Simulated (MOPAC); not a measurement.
# PM3 run of C7H6O2 (SMILES O=C(O)c1ccccc1)

What is the vertical ionisation energy of C7H6O2 at PM3? 

Program for the calculation: MOPAC 23.2.5.

2 further runs of the same task are left out: 1 that didn't finish, 1 set aside as unsound or not needed.

### 1 Starting point

The species is C7H6O2 (15 atoms), meant as a singlet with charge 0. SMILES: `O=C(O)c1ccccc1`. The shape was relaxed beforehand at PM3. This is one conformer, not always the lowest.

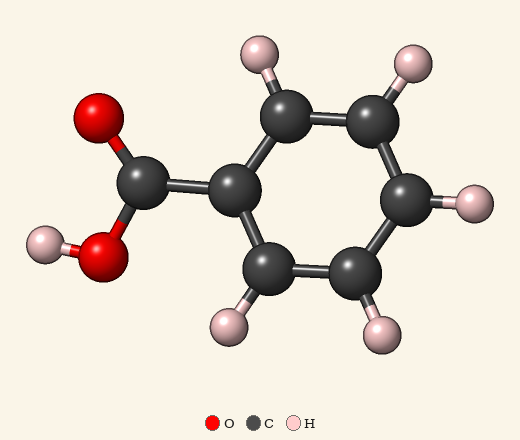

The structure, seen from a chosen angle (oxygen red, carbon dark grey, hydrogen pink).

### 2 The harmonic vibrations at PM3

Input file mol.mop:

```
PM3 THERMO(298,398,100) FORCE AUX(PRECISION=9) THREADS=1
C7H6O2 charge 0

O      2.611171 +1    -0.561253 +1     1.393758 +1
C      2.030672 +1    -0.144787 +1     0.404825 +1
O      2.840800 +1     0.296826 +1    -0.587619 +1
C      0.573196 +1    -0.068178 +1     0.153391 +1
C      0.047625 +1     0.784658 +1    -0.820310 +1
C     -1.326771 +1     0.835867 +1    -1.024465 +1
C     -2.178156 +1     0.040076 +1    -0.265029 +1
C     -1.655602 +1    -0.808788 +1     0.705405 +1
C     -0.283179 +1    -0.864219 +1     0.919268 +1
H      3.748794 +1     0.201640 +1    -0.317841 +1
H      0.710660 +1     1.414992 +1    -1.424441 +1
H     -1.738779 +1     1.505684 +1    -1.786789 +1
H     -3.259792 +1     0.083257 +1    -0.430372 +1
H     -2.325193 +1    -1.434271 +1     1.305097 +1
H      0.128387 +1    -1.528919 +1     1.689268 +1
```

Launch:

```sh
$ mopac mol.mop
```

mol.out:

```text
MOPAC v23.2.5
PM3 CALCULATION RESULTS
[...]
           Empirical Formula: C7 H6 O2  =    15 atoms
      MOLECULAR POINT GROUP   :   C1
[...]
 DIPOLE           X         Y         Z       TOTAL
 POINT-CHG.     2.366    -1.078     0.016     2.600
 HYBRID        -0.281     0.302    -0.010     0.412
 SUM            2.085    -0.776     0.006     2.225
          GRADIENT NORM =   1.18307
                              **** WARNING ****
[...]
           GRADIENT NORM SHOULD BE LESS THAN ABOUT 1.0 FOR THERMO
[...]
          ZERO POINT ENERGY      71.828 KCAL/MOL
[...]
 FREQUENCY            16.31         C  5 -- C  6         +10.2% (881.9%)      0.0%
[...]
 FREQUENCY           140.57         C  5 -- C  6         +10.3% (175.4%)      0.0%
[...]
 FREQUENCY          3057.32         C  7 -- H 13         +52.6% ( 73.7%)    100.0%
[...]
 FREQUENCY          3065.85         C  8 -- H 14         +42.4% ( 66.1%)    100.0%
[...]
 FREQUENCY          3076.97         C  7 -- H 13         +36.9% ( 61.5%)    100.0%
[...]
 FREQUENCY          3856.12         O  3 -- H 10         +99.2% (100.0%)     99.9%
[...]
   TEMP. (K)   PARTITION FUNCTION   H.O.F.    ENTHALPY  HEAT CAPACITY ENTROPY
                                   KCAL/MOL   CAL/MOLE    CAL/K/MOL  CAL/K/MOL
 298.00  VIB.     0.1245D+03                  2967.7861    22.1871    19.5463
         ROT.     0.4154D+06                   888.2803     2.9808    28.6891
         INT.     0.5172D+08                  3856.0664    25.1679    48.2354
         TRA.     0.1305D+28                  1480.4672     4.9680    40.3115
         TOT.                      -66.269    5336.5336    30.1359    88.5469
 298.00  VIB.     0.1245D+03                  2967.7861    22.1871    19.5463
         ROT.     0.4154D+06                   888.2803     2.9808    28.6891
[...]
           FORCE CONSTANT IN CARTESIAN COORDINATES (Millidynes/A)
    ATOM   CHEMICAL       X               Y               Z
   NUMBER   SYMBOL  FORCE CONSTANT  FORCE CONSTANT  FORCE CONSTANT
      1       O       15.344713        1.044762        0.346406
      2       C       17.882776       10.881680        2.645756
      3       O        7.615234       10.035426        0.388756
      4       C       11.831924       11.845519        3.608346
      5       C       11.286367       11.747737        3.484522
      6       C       11.386333       11.551617        3.460400
      7       C       11.328588       11.610084        3.493493
      8       C       11.322609       11.625397        3.452932
      9       C       11.426367       11.659782        3.452892
     10       H        4.375323        4.730179        0.141881
[...]
 * JOB ENDED NORMALLY *
[...]
```

Run time: 0.6 s. Hardware: 1 thread of Arm Neoverse N1, shared host.

### 3 The doublet cation: the energy at PM3

Edit mol.mop of step 2 so:

```diff
@@ -1,3 +1,3 @@
-PM3 THERMO(298,398,100) FORCE AUX(PRECISION=9) THREADS=1
-C7H6O2 charge 0
+PM3 DOUBLET 1SCF DISP CHARGE=1 AUX(PRECISION=6) THREADS=1
+
```

Launch:

```sh
$ mopac mol.mop
```

mol.out:

```text
MOPAC v23.2.5
PM3 CALCULATION RESULTS
[...]
           Empirical Formula: C7 H6 O2  =    15 atoms
      MOLECULAR POINT GROUP   :   C1
[...]
     SCF FIELD WAS ACHIEVED
[...]
                              SUM =        158.67886 KCAL/MOL = FINAL HEAT OF FORMATION
          TOTAL ENERGY            =      -1499.44782 EV
          ELECTRONIC ENERGY       =      -6404.02840 EV
          CORE-CORE REPULSION     =       4904.58058 EV
          COSMO AREA              =        151.34 SQUARE ANGSTROMS
          COSMO VOLUME            =        144.65 CUBIC ANGSTROMS
          IONIZATION POTENTIAL    =         15.443543 EV
          ALPHA SOMO LUMO (EV)    =        -15.444 -6.737
          BETA  SOMO LUMO (EV)    =        -15.464 -9.373
          NO. OF ALPHA ELECTRONS  =         23
          NO. OF BETA  ELECTRONS  =         22
          MOLECULAR WEIGHT        =        122.1232         POINT GROUP:  C1
[...]
                             CARTESIAN COORDINATES
   1    O        2.611171000    -0.561253000     1.393758000
   2    C        2.030672000    -0.144787000     0.404825000
   3    O        2.840800000     0.296826000    -0.587619000
   4    C        0.573196000    -0.068178000     0.153391000
   5    C        0.047625000     0.784658000    -0.820310000
   6    C       -1.326771000     0.835867000    -1.024465000
   7    C       -2.178156000     0.040076000    -0.265029000
   8    C       -1.655602000    -0.808788000     0.705405000
   9    C       -0.283179000    -0.864219000     0.919268000
  10    H        3.748794000     0.201640000    -0.317841000
  11    H        0.710660000     1.414992000    -1.424441000
  12    H       -1.738779000     1.505684000    -1.786789000
  13    H       -3.259792000     0.083257000    -0.430372000
[...]
              NET ATOMIC CHARGES AND DIPOLE CONTRIBUTIONS
  ATOM NO.   TYPE          CHARGE      No. of ELECS.   s-Pop       p-Pop
    1          O          -0.325141        6.3251     1.86951     4.45563
    2          C           0.404107        3.5959     1.15451     2.44138
    3          O          -0.294984        6.2950     1.78957     4.50542
    4          C          -0.167678        4.1677     1.18802     2.97966
    5          C           0.145325        3.8547     1.19660     2.65807
    6          C           0.091912        3.9081     1.19977     2.70832
    7          C          -0.140724        4.1407     1.19772     2.94300
    8          C           0.094505        3.9055     1.19950     2.70600
    9          C           0.141076        3.8589     1.19843     2.66049
   10          H           0.265233        0.7348     0.73477
   11          H           0.160039        0.8400     0.83996
   12          H           0.149995        0.8500     0.85000
[...]
 DIPOLE           X         Y         Z       TOTAL
 POINT-CHG.    -6.721     0.696    -1.953     7.033
 HYBRID         0.235    -0.023     0.082     0.250
 SUM           -6.486     0.673    -1.871     6.784
[...]
                    (S**2)  =    0.825775
[...]
 * JOB ENDED NORMALLY *
[...]
```

It took 0.06 s on 1 thread of Arm Neoverse N1, shared host.

### 4 Outcome

At PM3:

| quantity | value |
| --- | --- |
| run 2, PM3: heat of formation | -66.3 kcal/mol |
| run 2, PM3: lowest harmonic wavenumber | 16 cm⁻¹ |
| run 2, PM3: highest harmonic wavenumber | 3856 cm⁻¹ |
| run 2, PM3: zero-point energy | 300.5 kJ/mol |
| doublet cation: total energy | -55.10369 Eh |
| doublet cation: HOMO energy (over α and β) | -15.44 eV |
| doublet cation: LUMO energy (over α and β) | -9.37 eV |
| doublet cation: heat of formation | 158.7 kcal/mol |
| doublet cation: ⟨S²⟩ | 0.826 |
| vertical ionisation energy (to the doublet cation) | 9.755 eV |

Removing an electron at fixed nuclei costs 9.75 eV (225 kcal/mol). All 39 modes (run 2, PM3) are real, though the softest (16 cm⁻¹) is within numerical noise.
